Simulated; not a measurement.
# The potential across 1T-SrBr₂ bilayer

1T-SrBr₂ bilayer between vacuum on both sides (PBEsol-D3(BJ), 12 × 12 k-points in the plane). The curve is the electrostatic potential energy of an electron, averaged over planes parallel to the surface; zero is the valence edge.

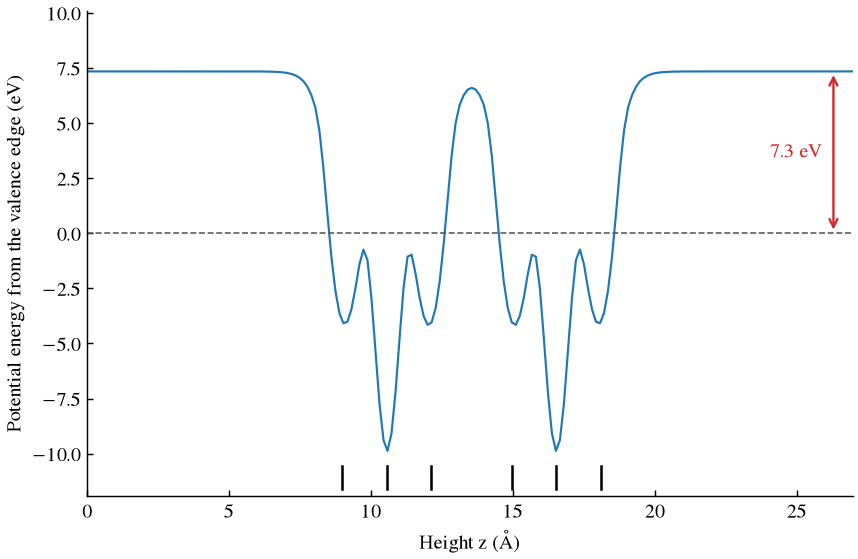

Away from the layers the potential is flat, and its height above the valence edge is the ionisation energy: 7.3 eV on both faces. The ticks at the foot mark the six atomic layers, 9.1 Å from the first to the last. Near the atoms the curve depends on how their cores are smoothed; only its flat parts count here. PBEsol puts the valence edge too high as a rule, so measured ionisation energies tend to be larger. Whether such a sheet can be made isn't tested here.

Unless a measurement is named, the values are calculated.

Cost of the run (SCF, bands and DOS, PBEsol-D3(BJ), SrBr2, 6 atoms, k-mesh 12×12×1, cutoff 420 eV): 24 s of wall time on 4 threads of AMD EPYC 7R13 (Zen 3), shared host.
